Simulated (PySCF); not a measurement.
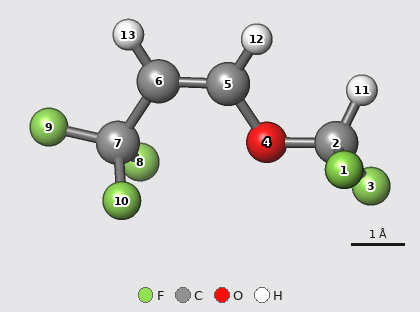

Fig. 1: The structure (ball-and-stick view, seen at a tilt; atoms are numbered from 1 in the order of the input).

## C4H3F5O: spin–spin coupling calculation

The run: spin–spin coupling calculation of C4H3F5O. Method and program: wB97X-D/cc-pVDZ indirect spin-spin coupling, non-relativistic, gas phase (PySCF 2.14.0).

Some settings of this run were made unusual or wrong on purpose. The geometry comes from this level: GFN2-xTB. Figures and captions count atoms from 1; the log counts them from 0 in places.

Input
```
{"job": {"kind": "j", "xc": "wB97X-D", "basis": "cc-pVDZ", "grid": 0, "scf": {"level_shift": 2.0, "max_cycle": 80}}, "charge": 0, "multiplicity": 1}
F     -2.641813     1.224163     0.089094
C     -2.197064     0.006669    -0.294002
F     -2.714448    -0.229763    -1.499188
O     -0.841199    -0.000633    -0.396137
C     -0.121303    -0.318976     0.708604
C      1.202618    -0.232201     0.734450
C      1.997256     0.242777    -0.445790
F      1.824673    -0.525943    -1.531394
F      3.311108     0.234745    -0.177958
F      1.689307     1.495038    -0.810657
H     -2.600435    -0.734056     0.425209
H     -0.681687    -0.659517     1.572323
H      1.768600    -0.501817     1.607718
```

The first line tells a small driver script what to run in PySCF; the rest is the geometry in Å.

Hardware: 1 CPU thread, shared host.

Launched with:
```bash
OMP_NUM_THREADS=1 python <driver script> task.json out
```

What the program printed
```
final grid: 12720 points
cycle   1  E = -727.5251831073  dE =  2.703e+00  |g| = 1.993e+00  |ddm| = 5.873e+00
cycle   2  E = -728.2751466434  dE = -7.500e-01  |g| = 7.279e-01  |ddm| = 2.199e+00
cycle   3  E = -728.3899817896  dE = -1.148e-01  |g| = 4.328e-01  |ddm| = 8.367e-01
cycle   4  E = -728.4321166238  dE = -4.213e-02  |g| = 2.823e-01  |ddm| = 4.577e-01
cycle   5  E = -728.4508991140  dE = -1.878e-02  |g| = 1.893e-01  |ddm| = 3.123e-01
cycle   6  E = -728.4596072979  dE = -8.708e-03  |g| = 1.278e-01  |ddm| = 2.075e-01
cycle   7  E = -728.4635725934  dE = -3.965e-03  |g| = 8.874e-02  |ddm| = 1.373e-01
cycle   8  E = -728.4654845788  dE = -1.912e-03  |g| = 6.254e-02  |ddm| = 9.271e-02
cycle   9  E = -728.4664509584  dE = -9.664e-04  |g| = 4.411e-02  |ddm| = 6.407e-02
cycle  10  E = -728.4669358708  dE = -4.849e-04  |g| = 3.149e-02  |ddm| = 4.477e-02
cycle  11  E = -728.4671849115  dE = -2.490e-04  |g| = 2.264e-02  |ddm| = 3.135e-02
cycle  12  E = -728.4673159284  dE = -1.310e-04  |g| = 1.634e-02  |ddm| = 2.237e-02
cycle  13  E = -728.4673854013  dE = -6.947e-05  |g| = 1.187e-02  |ddm| = 1.614e-02
cycle  14  E = -728.4674225825  dE = -3.718e-05  |g| = 8.687e-03  |ddm| = 1.153e-02
cycle  15  E = -728.4674427175  dE = -2.013e-05  |g| = 6.438e-03  |ddm| = 8.349e-03
cycle  16  E = -728.4674539501  dE = -1.123e-05  |g| = 4.770e-03  |ddm| = 6.124e-03
cycle  17  E = -728.4674601968  dE = -6.247e-06  |g| = 3.559e-03  |ddm| = 4.508e-03
cycle  18  E = -728.4674637027  dE = -3.506e-06  |g| = 2.678e-03  |ddm| = 3.324e-03
cycle  19  E = -728.4674657065  dE = -2.004e-06  |g| = 2.028e-03  |ddm| = 2.461e-03
cycle  20  E = -728.4674668590  dE = -1.152e-06  |g| = 1.546e-03  |ddm| = 1.839e-03
cycle  21  E = -728.4674675280  dE = -6.690e-07  |g| = 1.185e-03  |ddm| = 1.385e-03
cycle  22  E = -728.4674679205  dE = -3.925e-07  |g| = 9.205e-04  |ddm| = 1.040e-03
cycle  23  E = -728.4674681555  dE = -2.350e-07  |g| = 7.179e-04  |ddm| = 7.847e-04
cycle  24  E = -728.4674682960  dE = -1.405e-07  |g| = 5.655e-04  |ddm| = 5.974e-04
cycle  25  E = -728.4674683813  dE = -8.534e-08  |g| = 4.479e-04  |ddm| = 4.548e-04
cycle  26  E = -728.4674684337  dE = -5.241e-08  |g| = 3.567e-04  |ddm| = 3.474e-04
cycle  27  E = -728.4674684660  dE = -3.231e-08  |g| = 2.860e-04  |ddm| = 2.680e-04
cycle  28  E = -728.4674684863  dE = -2.029e-08  |g| = 2.297e-04  |ddm| = 2.072e-04
cycle  29  E = -728.4674684990  dE = -1.268e-08  |g| = 1.857e-04  |ddm| = 1.601e-04
cycle  30  E = -728.4674685070  dE = -8.009e-09  |g| = 1.513e-04  |ddm| = 1.246e-04
cycle  31  E = -728.4674685122  dE = -5.163e-09  |g| = 1.235e-04  |ddm| = 9.803e-05
cycle  32  E = -728.4674685155  dE = -3.343e-09  |g| = 1.008e-04  |ddm| = 7.731e-05
cycle  33  E = -728.4674685177  dE = -2.171e-09  |g| = 8.264e-05  |ddm| = 6.114e-05
cycle  34  E = -728.4674685191  dE = -1.418e-09  |g| = 6.769e-05  |ddm| = 4.837e-05
cycle  35  E = -728.4674685200  dE = -9.277e-10  |g| = 5.538e-05  |ddm| = 3.839e-05
cycle  36  E = -728.4674685206  dE = -6.141e-10  |g| = 4.539e-05  |ddm| = 3.046e-05
cycle  37  E = -728.4674685210  dE = -4.047e-10  |g| = 3.714e-05  |ddm| = 2.433e-05
cycle  38  E = -728.4674685213  dE = -2.669e-10  |g| = 3.042e-05  |ddm| = 1.952e-05
level shift removed, Fock matrix diagonalised once more
converged SCF energy = -728.4674685213

Indirect spin-spin couplings (Hz)
  i      j    bonds     total        FC       PSO       DSO        SD
  0 F    1 C    1   -231.556  -220.567   -20.385     1.306     8.090
  0 F    2 F    2    190.347   121.553    13.990    -0.388    55.192
  0 F    3 O    2    -28.558   -21.661    -2.754    -0.027    -4.115
  0 F    4 C    3     -1.747    -2.133     0.914    -0.054    -0.474
  0 F    5 C    4      1.716     1.624     0.032    -0.161     0.222
  0 F    6 C    5     -0.441    -0.404     0.037    -0.063    -0.011
  0 F    8 F    6     -0.294     0.018     0.359    -0.723     0.052
  0 F    9 F    6      0.254     0.579    -0.209     0.110    -0.227
  0 F   10 H    2     71.608    76.546    -1.183    -0.569    -3.186
  0 F   11 H    4      0.969     0.326     0.890     0.023    -0.269
  0 F   12 H    5     -0.948    -0.639     0.624    -0.809    -0.124
  1 C    2 F    1   -195.794  -181.552   -22.732     1.303     7.188
  1 C    8 F    5      0.280     0.342     0.163    -0.232     0.007
  1 C   10 H    1    189.063   188.128    -0.799     1.733         -
  1 C   11 H    3      4.622     4.507    -0.259     0.375         -
  1 C   12 H    4      0.795     0.841     0.212    -0.257         -
  2 F    3 O    2    -45.868   -47.055     2.540    -0.057    -1.296
  2 F    4 C    3      6.382     7.407    -1.075    -0.363     0.413
  2 F    5 C    4      0.369     0.045     0.469    -0.248     0.103
  2 F    7 F    6     -0.151     0.004    -0.211     0.030     0.025
  2 F    9 F    6      0.273     0.266     0.305    -0.249    -0.049
  2 F   10 H    2     51.979    56.047    -0.396    -0.728    -2.944
  2 F   11 H    4     -0.626    -0.345     0.845    -1.218     0.091
  2 F   12 H    5      0.647     0.726     0.927    -1.127     0.120
  3 O    7 F    4     -2.328    -2.492    -0.306    -0.181     0.651
  3 O    9 F    4     -2.559    -2.589    -0.481    -0.173     0.684
  3 O   10 H    2     -2.804    -3.218     0.364     0.050         -
  3 O   11 H    2     -0.218    -0.424     0.112     0.094         -
  3 O   12 H    3     -5.803    -6.204     0.180     0.222         -
  4 C    7 F    3      0.969     2.460    -0.328     0.057    -1.220
  4 C    8 F    3     15.659    11.501     2.914    -0.288     1.532
  4 C    9 F    3      0.999     2.478    -0.309     0.058    -1.228
  4 C   10 H    3      3.229     3.233    -0.250     0.246         -
  4 C   11 H    1    159.451   158.716    -0.473     1.208         -
  4 C   12 H    2      5.270     6.768    -1.254    -0.245         -
  5 C    7 F    2     27.993    28.354    -2.058     0.126     1.571
  5 C    8 F    2     48.445    49.583    -1.759     0.129     0.493
  5 C    9 F    2     28.049    28.433    -2.075     0.126     1.564
  5 C   10 H    4     -0.177    -0.114     0.136    -0.199         -
  5 C   11 H    2      4.892     6.192    -1.042    -0.258         -
  5 C   12 H    1    157.029   155.853     0.014     1.162         -
  6 C    7 F    1   -234.386  -215.540   -27.280     1.564     6.870
  6 C    8 F    1   -225.288  -207.749   -26.256     1.518     7.200
  6 C    9 F    1   -234.079  -214.889   -27.570     1.564     6.815
  6 C   11 H    3      7.312     7.361     0.199    -0.248         -
  6 C   12 H    2      1.666     1.627    -0.186     0.225         -
  7 F    8 F    2    138.972   103.642   -10.761    -0.111    46.202
  7 F    9 F    2    139.235   113.966   -19.558     0.008    44.819
  7 F   11 H    4     -1.557    -1.805     0.862    -1.207     0.593
  7 F   12 H    3      5.114     5.664     1.070    -1.377    -0.243
  8 F    9 F    2    139.308   104.068   -10.718    -0.113    46.071
  8 F   10 H    6     -0.310    -0.037     0.621    -0.904     0.010
  8 F   11 H    4      2.277     1.853     1.485    -1.217     0.156
  8 F   12 H    3      1.214     1.646    -0.442     0.684    -0.674
  9 F   10 H    6     -0.227     0.092     0.641    -0.885    -0.074
  9 F   11 H    4     -1.541    -1.810     0.852    -1.197     0.614
  9 F   12 H    3      5.007     5.552     1.058    -1.366    -0.237
 10 H   11 H    4      0.709    -0.283    -1.595     2.587         -
 10 H   12 H    5     -0.243    -0.057     0.496    -0.682         -
 11 H   12 H    3      4.157     4.254    -0.005    -0.092         -
```

What the run reported

- outcome: converged
- total energy: −728.467469 hartree
- HOMO: −9.90 eV
- LUMO: 1.20 eV
- dipole moment: 4.15 D
- wall time: 48 s
- peak memory: 0.84 GiB

Diagnosis

Some settings of this run were drawn to be unusual or wrong; see grid = 0. It converged; results that depend on the unusual settings are not reference values.

Hardware used: one thread of Intel Xeon Platinum 8488C. The machine was shared with other jobs.
